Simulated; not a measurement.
# Trajectory cell Cs8Pb8Cl24 of perovskite CsPbCl3, uniform strain +0.6 %, part 3 of 3

unnamed code, PAW. The steps go on from the part before.

### 4 HSE06 on the same atoms

Contents of in.yaml:

```yaml
crystal:
  lattice:
    - [11.301744, 0.000000, 0.000000]
    - [0.000000, 11.301744, 0.000000]
    - [0.000000, 0.000000, 11.301744]
  atoms:
    - { symbol: Cs, position: [0.981212, 0.991971, 0.065333] }
    - { symbol: Cs, position: [0.063013, 0.033983, 0.489904] }
    - { symbol: Cs, position: [0.996943, 0.473012, 0.967858] }
    - { symbol: Cs, position: [0.966417, 0.528293, 0.510255] }
    - { symbol: Cs, position: [0.523024, 0.932018, 0.009575] }
    - { symbol: Cs, position: [0.479751, 0.995986, 0.441907] }
    - { symbol: Cs, position: [0.455048, 0.509598, 0.025822] }
    - { symbol: Cs, position: [0.493777, 0.469885, 0.557898] }
    - { symbol: Pb, position: [0.295101, 0.258016, 0.270388] }
    - { symbol: Pb, position: [0.260186, 0.254823, 0.780913] }
    - { symbol: Pb, position: [0.233578, 0.765396, 0.277600] }
    - { symbol: Pb, position: [0.244860, 0.753548, 0.773411] }
    - { symbol: Pb, position: [0.770052, 0.289550, 0.220412] }
    - { symbol: Pb, position: [0.761521, 0.217389, 0.742826] }
    - { symbol: Pb, position: [0.711008, 0.775798, 0.282541] }
    - { symbol: Pb, position: [0.748896, 0.722854, 0.761332] }
    - { symbol: Cl, position: [0.229939, 0.178159, 0.020098] }
    - { symbol: Cl, position: [0.225308, 0.396134, 0.476587] }
    - { symbol: Cl, position: [0.268857, 0.796619, 0.026472] }
    - { symbol: Cl, position: [0.202978, 0.725633, 0.536872] }
    - { symbol: Cl, position: [0.712482, 0.180335, 0.981906] }
    - { symbol: Cl, position: [0.762485, 0.276074, 0.461825] }
    - { symbol: Cl, position: [0.805845, 0.792470, 0.005070] }
    - { symbol: Cl, position: [0.794462, 0.768358, 0.504506] }
    - { symbol: Cl, position: [0.990177, 0.212505, 0.221028] }
    - { symbol: Cl, position: [0.041594, 0.319064, 0.733838] }
    - { symbol: Cl, position: [0.970870, 0.747048, 0.268665] }
    - { symbol: Cl, position: [0.011889, 0.670041, 0.779607] }
    - { symbol: Cl, position: [0.487841, 0.187684, 0.218915] }
    - { symbol: Cl, position: [0.487802, 0.199976, 0.661649] }
    - { symbol: Cl, position: [0.500897, 0.688639, 0.289028] }
    - { symbol: Cl, position: [0.513593, 0.803836, 0.733171] }
    - { symbol: Cl, position: [0.192159, 0.050219, 0.249835] }
    - { symbol: Cl, position: [0.176684, 0.016938, 0.787482] }
    - { symbol: Cl, position: [0.192285, 0.527607, 0.190776] }
    - { symbol: Cl, position: [0.296916, 0.516261, 0.772389] }
    - { symbol: Cl, position: [0.692422, 0.015805, 0.272590] }
    - { symbol: Cl, position: [0.743968, 0.986657, 0.686481] }
    - { symbol: Cl, position: [0.797709, 0.524157, 0.180641] }
    - { symbol: Cl, position: [0.738964, 0.470206, 0.755398] }
kpoints:
  mp_grid: { grid: [1, 1, 1] }
hamiltonian:
  xc: hse06
scf:
  occupations: { method: fermi_dirac, width: 0.01 }
output:
  forces: true
  eigenvalues: true
  populations: true
  eigenstates: { kpoints: [[0, 0, 0]], e_range: [-6.0, 6.0], localisation: true }
```

On the command line:

```sh
$ dft run in.yaml --threads 2 --pin off --max-ram 20900MiB --runs-dir r --events-out ev --progress --plain --backend cuda --devices 0, --max-vram 18GiB
```

The program printed:

```text
Pseudopotentials: kind: paw
Functional definition: HSE06
  parameter a = 0.25
  parameter omega = 0.11/bohr
  exchange = pbe_x - a*pbe_x_sr(omega) + a*exact_x_sr(omega)
  correlation = pbe_c
Crystal: 40 atoms, lattice volume = 1443.565 Å³
Basis set: ecut = 420 eV, 28257 PW (Γ), exchange–correlation on 160×160×160 points (8 copies of the dense FFT grid, shifted against one another)
Bands: 216, of which v1, the nominal top of the filled ones, is band 176 counted from 1 (175 counted from 0)
Symmetry: 1 space group operations
Space group: P1 (ITA 1), of the structure as read, at distance tolerance 1.1e-4 Å
k-points: 1
Non-local potential: Cs, projectors of the file, l = 0: 3, l = 1: 2, l = 2: 2, l = 3: 2
Non-local potential: Pb, projectors of the file, l = 0: 2, l = 1: 2, l = 2: 2, l = 3: 2
Non-local potential: Cl, projectors of the file, l = 0: 2, l = 1: 2, l = 2: 2
PAW form: soft (Blöchl's): semilocal exchange-correlation on the pseudo side does not see the compensation charge
PAW frozen core: Cs, regenerated for the run's functional, and the local potential with it (the file was generated under x = pbe(κ = 0.804, μ = 0.2195149727645171), c = pbe(β = 0.06672455060314922))
PAW frozen core: Pb, regenerated for the run's functional, and the local potential with it (the file was generated under x = pbe(κ = 0.804, μ = 0.2195149727645171), c = pbe(β = 0.06672455060314922))
PAW frozen core: Cl, regenerated for the run's functional, and the local potential with it (the file was generated under x = pbe(κ = 0.804, μ = 0.2195149727645171), c = pbe(β = 0.06672455060314922))
PAW one-centre angular grid: Cs, 194 points (default); XC on 96 Gauss nodes
PAW one-centre angular grid: Pb, 590 points (default); XC on 64 Gauss nodes
PAW one-centre angular grid: Cl, 110 points (default); XC on 64 Gauss nodes
Initial density: superposition of atomic densities (neutral atoms: chi_scale 0, normalization atom), corrected by the library's trained network
Initial wavefunctions: pseudopotential atomic-orbital guess
Functional: x = pbe(κ = 0.804, μ = 0.2195149727645171), c = pbe(β = 0.06672455060314922), warm-up for x = pbe(κ = 0.804, μ = 0.2195149727645171) + 0.25 (exact − pbe) at short range (hse, ω = 0.20786987370883472 Å⁻¹), c = pbe(β = 0.06672455060314922); HSE06 as pw.x's `hse` composes it (authors' and Libxc's form: `xc: wpbeh`)
SCF iter   1: F=—  HF=-166579.080045 eV  |F-HF|=—  |Δ(HF+E_count)|=         —  Δρ=2.05e-3  dr2=8.47e-2  ethr=1.77e-3  ⟨swp⟩=19.0  Hψ=1150  notcnv=0
preconditioner: auto → none  [insulator: Δε(μ)=2.808 eV  Ē_g=12.705 eV  σ=0.010 eV  W_gap=1.00  n_scr=250 (ndim 8)  ℏωp=17.9 eV  f_vac=0.124  D(μ)=0.00/eV (n_scr^D=0)]
SCF iter   2: F=—  HF=-166579.073202 eV  |F-HF|=—  |Δ(HF+E_count)|=   6.84e-3  Δρ=9.60e-4  dr2=1.83e-2  ethr=2.41e-5  ⟨swp⟩=9.0  Hψ=725  notcnv=0
SCF iter   3: F=—  HF=-166579.070866 eV  |F-HF|=—  |Δ(HF+E_count)|=   2.34e-3  Δρ=4.58e-4  dr2=3.50e-3  ethr=5.21e-6  ⟨swp⟩=8.0  Hψ=634  notcnv=0
SCF iter   4: F=—  HF=-166579.071008 eV  |F-HF|=—  |Δ(HF+E_count)|=   1.42e-4  Δρ=2.17e-4  dr2=7.77e-4  ethr=9.93e-7  ⟨swp⟩=8.0  Hψ=589  notcnv=0
iter 5 solved again at ethr=1.79e-8 eV; its pass at ethr=2.21e-7 eV (dr2=6.30e-5 eV) is discarded
SCF iter   5: F=-166579.071052 eV  HF=-166579.071046 eV  |F-HF|=6.64e-6  |Δ(HF+E_count)|=   3.78e-5  Δρ=6.67e-5  dr2=6.25e-5  ethr=1.79e-8  ⟨swp⟩=4.0  Hψ=870  notcnv=0
SCF 1 stopped early in 5 iterations: F = -166579.071052 eV  dr2 = 6.25e-5
Initial density: handed on by an earlier stage of this run
Initial wavefunctions: those handed on with the density
Functional: x = pbe(κ = 0.804, μ = 0.2195149727645171) + 0.25 (exact − pbe) at short range (hse, ω = 0.20786987370883472 Å⁻¹), c = pbe(β = 0.06672455060314922); HSE06 as pw.x's `hse` composes it (authors' and Libxc's form: `xc: wpbeh`)
Exchange kernel: α = 0.2500, screened, ω = 0.2079 Å⁻¹, Wigner–Seitz truncation, v(0) = 958.5958 eV·Å³, q-mesh 1×1×1, nearest image of the exchange supercell L = 11.30 Å, pair-density grid 54×54×54, without the augmentation charges, whose exchange is taken in its separable form (sized by the pseudopotential files, 75×75×75 at the most)
Frozen-core exchange: fock
SCF iter   1: F=—  HF=-166664.423568 eV  |F-HF|=—  |Δ(HF+E_count)|=         —  Δρ=3.86e-3  dr2=2.51e-1  ethr=1.78e-7  ⟨swp⟩=14.0  Hψ=1399  notcnv=0
preconditioner: auto → none  [insulator: Δε(μ)=3.706 eV  Ē_g=14.490 eV  σ=0.010 eV  W_gap=1.00  n_scr=250 (ndim 8)  ℏωp=17.9 eV  f_vac=0.122  D(μ)=0.00/eV (n_scr^D=0)]
SCF iter   2: F=—  HF=-166664.342378 eV  |F-HF|=—  |Δ(HF+E_count)|=   8.12e-2  Δρ=1.62e-3  dr2=3.77e-2  ethr=1.78e-7  ⟨swp⟩=11.0  Hψ=1038  notcnv=0  defer=1
SCF iter   3: F=—  HF=-166664.402180 eV  |F-HF|=—  |Δ(HF+E_count)|=   5.98e-2  Δρ=8.54e-4  dr2=1.49e-2  ethr=1.78e-7  ⟨swp⟩=7.0  Hψ=966  notcnv=0  defer=9
SCF iter   4: F=—  HF=-166664.397735 eV  |F-HF|=—  |Δ(HF+E_count)|=   4.45e-3  Δρ=1.69e-4  dr2=8.40e-4  ethr=1.78e-7  ⟨swp⟩=6.0  Hψ=842  notcnv=0
SCF iter   5: F=—  HF=-166664.398700 eV  |F-HF|=—  |Δ(HF+E_count)|=   9.65e-4  Δρ=1.32e-4  dr2=6.29e-4  ethr=1.78e-7  ⟨swp⟩=8.0  Hψ=591  notcnv=0
SCF iter   6: F=—  HF=-166664.398557 eV  |F-HF|=—  |Δ(HF+E_count)|=   1.43e-4  Δρ=3.45e-5  dr2=3.36e-5  ethr=1.71e-7  ⟨swp⟩=4.0  Hψ=496  notcnv=0
SCF iter   7: F=-166664.398549 eV  HF=-166664.398550 eV  |F-HF|=1.52e-7  |Δ(HF+E_count)|=   7.12e-6  Δρ=1.23e-5  dr2=5.59e-6  ethr=8.37e-9  ⟨swp⟩=4.0  Hψ=494  notcnv=0
SCF 2 stopped early in 7 iterations: F = -166664.398549 eV  dr2 = 5.59e-6
  Residual-converged pass: ⟨swp⟩=4.0  Hψ=640  notcnv=0  max |occ|·‖R‖ = 5.1e-6 eV (tolerance 6.7e-6 eV)  dr2=5.70e-6  dr2_onsite=1.05e-7  max |Δocc| = 0.0e0
[... from here the SCF cycle lines were not kept, up to the last twenty ...]
hybrid outer 1: dexx = +7.142e-2 eV, tail = 9.49e-5 eV
SCF iter   1: F=—  HF=-166664.397289 eV  |F-HF|=—  |Δ(HF+E_count)|=         —  Δρ=2.94e-5  dr2=1.87e-5  ethr=1.35e-7  ⟨swp⟩=10.0  Hψ=588  notcnv=0
preconditioner: auto → none  [insulator: Δε(μ)=3.662 eV  Ē_g=14.459 eV  σ=0.010 eV  W_gap=1.00  n_scr=250 (ndim 8)  ℏωp=17.9 eV  f_vac=0.129  D(μ)=0.00/eV (n_scr^D=0)]
SCF iter   2: F=—  HF=-166664.397284 eV  |F-HF|=—  |Δ(HF+E_count)|=   4.66e-6  Δρ=8.32e-6  dr2=8.62e-7  ethr=4.80e-9  ⟨swp⟩=4.0  Hψ=491  notcnv=0
SCF iter   3: F=—  HF=-166664.397285 eV  |F-HF|=—  |Δ(HF+E_count)|=   1.41e-6  Δρ=4.67e-6  dr2=2.09e-7  ethr=1.70e-10  ⟨swp⟩=8.0  Hψ=709  notcnv=0
SCF iter   4: F=—  HF=-166664.397285 eV  |F-HF|=—  |Δ(HF+E_count)|=   2.71e-8  Δρ=1.54e-6  dr2=1.93e-8  ethr=4.91e-11  ⟨swp⟩=5.0  Hψ=478  notcnv=0
SCF iter   5: F=-166664.397285 eV  HF=-166664.397285 eV  |F-HF|=9.95e-9  |Δ(HF+E_count)|=   4.20e-8  Δρ=7.31e-7  dr2=1.27e-8  ethr=4.16e-12  ⟨swp⟩=10.0  Hψ=643  notcnv=0
SCF 3 converged in 5 iterations: F = -166664.397285 eV  dr2 = 1.27e-8
  Residual-converged pass: ⟨swp⟩=2.0  Hψ=392  notcnv=0  max |occ|·‖R‖ = 2.0e-6 eV (tolerance 2.0e-6 eV)  dr2=1.28e-8  dr2_onsite=3.68e-10  max |Δocc| = 0.0e0
hybrid outer 2: dexx = +1.548e-6 eV, tail = 4.60e-8 eV, Δε = 2.70e-3 eV (about 7.43e-5 eV left of the loop's levels), ΔF = 1.69e-2 eV/Å (tail 1.49e-3)
SCF iter   1: F=—  HF=-166664.397285 eV  |F-HF|=—  |Δ(HF+E_count)|=         —  Δρ=8.13e-7  dr2=1.67e-8  ethr=6.54e-11  ⟨swp⟩=15.0  Hψ=616  notcnv=0
preconditioner: auto → none  [insulator: Δε(μ)=3.662 eV  Ē_g=14.460 eV  σ=0.010 eV  W_gap=1.00  n_scr=250 (ndim 8)  ℏωp=17.9 eV  f_vac=0.129  D(μ)=0.00/eV (n_scr^D=0)]
SCF iter   2: F=-166664.397285 eV  HF=-166664.397285 eV  |F-HF|=1.34e-9  |Δ(HF+E_count)|=   3.43e-9  Δρ=2.24e-7  dr2=1.71e-9  ethr=4.52e-12  ⟨swp⟩=4.0  Hψ=508  notcnv=0
SCF 4 converged in 2 iterations: F = -166664.397285 eV  dr2 = 1.71e-9
  Residual-converged pass: ⟨swp⟩=3.0  Hψ=518  notcnv=0  max |occ|·‖R‖ = 6.7e-7 eV (tolerance 8.3e-7 eV)  dr2=1.84e-9  dr2_onsite=4.33e-11  max |Δocc| = 0.0e0
hybrid outer 3: dexx = +9.418e-10 eV, tail = 3.51e-9 eV, Δε = 4.84e-5 eV (about 1.96e-5 eV left of the loop's levels), ΔF = 2.80e-4 eV/Å (tail 2.73e-4)
NSCF: frozen V_eff on 1 k-points
hybrid SCF converged: 3 outer / 14 inner (+5 warm-up), last move |dexx| = 9.42e-10 eV, tail = 3.51e-9 eV
Stability not checked: this state was not tested for a lower state beside it, because the functional holds exact exchange (a hybrid, or Hartree-Fock), whose exchange loop this test does not read (fock_operator; see scf.lower_state_search)
Free energy (F): -166664.397285 eV
Harris-Foulkes:  -166664.397285 eV  (|F-HF|=1.34e-9)
Internal energy: -166664.397285 eV  (E = F + TS)
E sigma→0 (E₀):  -166664.397285 eV
Fermi energy:    3.988648 eV
--- Per-component energies (eV) ---
  E_band       = -2459.239486
  E_kinetic    = 7303.123421
  E_local      = -21507.272146  (includes V_loc(G=0)·N_el)
  E_nonlocal   = 3723.744378
  E_hartree    = 8147.543390
  E_xc         = -4599.463334
  E_vxc        = -4005.766773  (∫ρ·V_xc dr)
  E_exx        = -747.324042  (= α·E_x^exact, valence–valence)
  E_paw        = -140068.812253  (= ΣΔE_a)
  E_vpaw       = -2773.509782  (= ΣTr[D̂ρ^β])
  E_aug_tail   = 0.002535  (compensation charges beyond the density's cutoff)
  E_ewald      = -18914.656528
  E_core_change = -1.282711  (= ΣΔE_core)
  E_smearing   = -0.000000  (= −TS)
  E_closure    = 0.000004  (closes the sum)
  Σ components = -166664.397285   (vs F -166664.397285, Δ=0.00e0)
--- Forces (eV/Å), atoms counted from 1 ---
  atom   1  Cs     0.20826789    -0.22682380    -0.65724827
  atom   2  Cs    -0.77307892    -0.02677628     0.68243849
  atom   3  Cs    -0.00948185    -0.11381071     0.69806630
  atom   4  Cs     0.12015156    -0.21745397    -0.21416207
  atom   5  Cs     0.18640777     0.50394419    -0.11773761
  atom   6  Cs    -0.09212241    -0.13873844     0.84861778
  atom   7  Cs     0.06563906     0.01355013     0.12244510
  atom   8  Cs     0.18459112     0.30459918    -0.24956187
  atom   9  Pb    -2.74828088     1.65751285    -0.23310127
  atom  10  Pb     0.05738446    -0.75785644     0.45757720
  atom  11  Pb    -0.94133363    -0.95165742    -0.59151159
  atom  12  Pb    -0.15253684     0.37240232    -0.09264907
  atom  13  Pb    -0.09092973    -0.19782091     0.28224390
  atom  14  Pb    -0.13937105    -0.47827377    -0.01715838
  atom  15  Pb     1.98242827     0.14326476    -0.52897948
  atom  16  Pb     0.31308548     0.67406591     0.21798570
  atom  17  Cl     0.45525451     1.07841301    -0.55609043
  atom  18  Cl     0.30133277    -0.59070011     0.19944647
  atom  19  Cl     0.02036294    -0.10563893     0.50490967
  atom  20  Cl     0.06992349     0.27126113    -0.62115074
  atom  21  Cl     0.01340803    -0.03415956    -0.49141454
  atom  22  Cl    -0.02045084     0.18615528     0.31458479
  atom  23  Cl    -0.87843411    -0.47849565    -0.57269794
  atom  24  Cl    -0.28202128    -0.17754570     0.49423181
  atom  25  Cl    -0.66421058     1.09163814     0.35772517
  atom  26  Cl    -0.64860282    -0.40136020    -0.30300432
  atom  27  Cl     1.21904248     0.39964691     0.04595025
  atom  28  Cl    -0.05204231     0.45871477    -0.30295870
  atom  29  Cl     1.98078928    -0.33350252    -0.56693461
  atom  30  Cl     0.37432305    -0.05249343     0.12324183
  atom  31  Cl    -1.57338390    -0.54966542     0.12663318
  atom  32  Cl    -0.19680856    -0.32677944     0.02421048
  atom  33  Cl     0.98177736    -1.59580804     0.72128556
  atom  34  Cl    -0.15534548    -0.04015269    -0.57762460
  atom  35  Cl     0.49966162     0.55406785     0.14272552
  atom  36  Cl     0.24190344    -0.09459993     0.40153015
  atom  37  Cl     0.55766256    -0.36429451    -0.22189921
  atom  38  Cl     0.20495900     0.29317531     0.01518780
  atom  39  Cl    -0.29501923    -0.15768812     0.05629587
  atom  40  Cl    -0.32485419     0.40974686     0.07852974
  max |Σ_I F_I| component: 6.26e-5 eV/Å
--- Band table (eV) ---
  k-point 0: bands = ["-20.1601", "-19.7838", "-19.6334", "-19.4330", "-19.2907", "-18.8546", "-18.6700", "-18.5994", "-15.9385", "-15.9094", "-15.8929", "-15.8713", "-15.8585", "-15.6785", "-15.6416", "-15.6203", "-15.5792", "-15.5745", "-15.5688", "-15.5494", "-15.5351", "-15.5098", "-15.4924", "-15.4745", "-15.4103", "-15.3495", "-15.3211", "-15.3201", "-15.2937", "-15.2745", "-15.2479", "-15.2146", "-15.1992", "-15.1916", "-15.1871", "-15.1791", "-15.1657", "-15.1573", "-15.1480", "-15.1399", "-15.1391", "-15.1186", "-15.0862", "-15.0733", "-15.0427", "-14.9304", "-14.9083", "-14.8922", "-13.7254", "-13.6087", "-13.2721", "-13.2433", "-13.1527", "-13.0221", "-12.9590", "-12.9332", "-12.8775", "-12.8399", "-12.8052", "-12.7433", "-12.6932", "-12.6483", "-12.6097", "-12.5094", "-12.4371", "-12.3839", "-12.3551", "-12.3176", "-12.2846", "-12.1346", "-12.1152", "-11.8592", "-6.1484", "-6.0749", "-6.0171", "-5.9478", "-5.8494", "-5.7626", "-5.6864", "-5.6715", "-5.6000", "-5.5295", "-5.4917", "-5.4608", "-5.4486", "-5.3564", "-5.3322", "-5.2957", "-5.2479", "-5.2104", "-5.1718", "-5.1455", "-5.0787", "-4.9233", "-4.8531", "-4.8056", "-4.7473", "-4.6284", "-4.6152", "-4.5923", "-4.5686", "-4.5634", "-4.4992", "-4.4347", "-1.7561", "-1.7268", "-1.6089", "-1.5363", "-1.4250", "-1.2636", "-1.2431", "-1.2166", "-1.1318", "-1.0519", "-0.9851", "-0.8758", "-0.7909", "-0.7757", "-0.6507", "-0.6281", "-0.4373", "-0.4016", "-0.3406", "-0.3018", "-0.2493", "-0.1945", "-0.1499", "-0.1330", "-0.1265", "-0.0601", "-0.0446", "-0.0008", "0.0450", "0.0702", "0.0961", "0.1197", "0.1457", "0.1617", "0.2027", "0.2128", "0.2499", "0.2682", "0.2859", "0.3151", "0.3468", "0.3857", "0.4265", "0.4460", "0.4753", "0.5191", "0.5436", "0.5797", "0.6022", "0.6389", "0.6692", "0.6968", "0.7294", "0.7565", "0.7838", "0.8148", "0.8946", "0.9432", "0.9729", "1.0065", "1.0418", "1.1037", "1.1496", "1.2278", "1.2949", "1.4361", "1.5655", "1.6075", "1.8264", "1.9838", "2.0866", "2.1576", "5.8197", "5.9160", "6.0196", "6.0740", "6.1763", "6.2613", "6.2839", "6.4218", "6.5420", "6.5913", "6.7889", "6.9055", "7.0872", "7.4985", "7.5680", "7.7087", "7.9321", "8.2706", "8.2850", "8.3978", "8.5006", "8.5820", "8.6533", "8.6849", "8.8358", "8.8685", "8.9643", "8.9899", "9.0532", "9.2358", "9.2675", "9.3440", "9.4037", "9.4610", "9.4915", "9.6102", "9.6229", "9.6966", "9.7589", "9.8114"]
--- Löwdin populations: 40 sites ---
  site symbol       q [e]
     0     Cs      8.1922
     1     Cs      8.1698
     2     Cs      8.1898
     3     Cs      8.2012
     4     Cs      8.1803
     5     Cs      8.1698
     6     Cs      8.1617
     7     Cs      8.1863
     8     Pb     13.1780
     9     Pb     13.1340
    10     Pb     13.0983
    11     Pb     13.0985
    12     Pb     13.1782
    13     Pb     13.0597
    14     Pb     13.1696
    15     Pb     13.0868
    16     Cl      7.4885
    17     Cl      7.6193
    18     Cl      7.5368
    19     Cl      7.5041
    20     Cl      7.5105
    21     Cl      7.5357
    22     Cl      7.5660
    23     Cl      7.4471
    24     Cl      7.4841
    25     Cl      7.4924
    26     Cl      7.5108
    27     Cl      7.5222
    28     Cl      7.4095
    29     Cl      7.5864
    30     Cl      7.4916
    31     Cl      7.5427
    32     Cl      7.4707
    33     Cl      7.5420
    34     Cl      7.5331
    35     Cl      7.5169
    36     Cl      7.5276
    37     Cl      7.4829
    38     Cl      7.5124
    39     Cl      7.5251
  spilling = 0.003373 (of n_electrons = 352.000000)
```

It took 57 s on 1 × NVIDIA H100 80GB HBM3 with 2 threads of AMD EPYC 7R13, shared host; peak host memory 2.9 GiB.

Spacing of the frontier levels at the Γ point alone: 3.66 eV (2.158 to 5.820 eV).

The states next to the gap (eigenstates.tsv), from the top filled level:

```csv
level (eV),spin,filling,atoms sharing it,main element,its share,largest atom
-0.33,both,2.00,20.1,Cl,0.78,–
-0.17,both,2.00,18.4,Cl,0.75,Cl34 (0.10)
-0.07,both,2.00,6.4,Cl,0.79,Cl18 (0.32)
0.00,both,2.00,18.0,Cl,0.73,Cl39 (0.12)
3.66,both,0.00,14.3,Pb,0.59,Pb14 (0.18)
3.76,both,0.00,11.0,Pb,0.61,Pb11 (0.19)
3.86,both,0.00,9.3,Pb,0.58,Pb11 (0.27)
3.92,both,0.00,10.7,Pb,0.60,Pb11 (0.24)
```

### 5 Outcome

This closing draws on all 3 parts.

```
level                  time  top filled to lowest empty (eV)
  PBE  23 s (2 CPU threads)                             2.79
HSE06            57 s (GPU)                             3.66
```

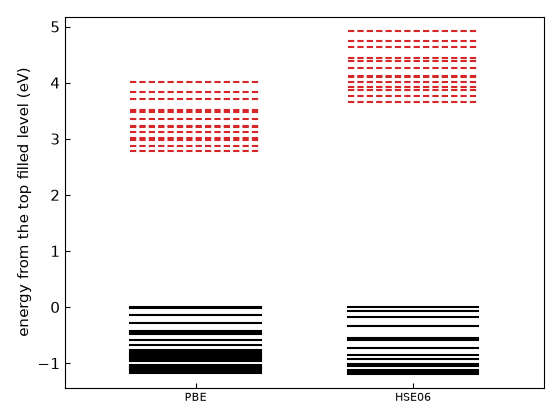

Levels near the gap by PBE, HSE06: filled black, empty red and dashed.

```
                           quantity                                value
                             length                  240 steps of 2.5 fs
mean temperature of the first stage                               1045 K
     temperature at the last sample  1265 K (thermostat's target 1200 K)
                       median shift          Cl 0.80, Cs 0.73, Pb 0.39 Å
```

**Reading.** Cl shifted most, by a median 0.80 Å in 0.60 ps (first neighbours: 2.9 Å), so its atoms mostly kept their sites. At the same k points, PBE gives a spacing 0.88 eV smaller than the 3.66 eV of HSE06. No spin–orbit coupling is included; with elements this heavy it would shift the edges. With one k point the spacing samples only the states that fold onto it, so it can exceed the gap over the zone.
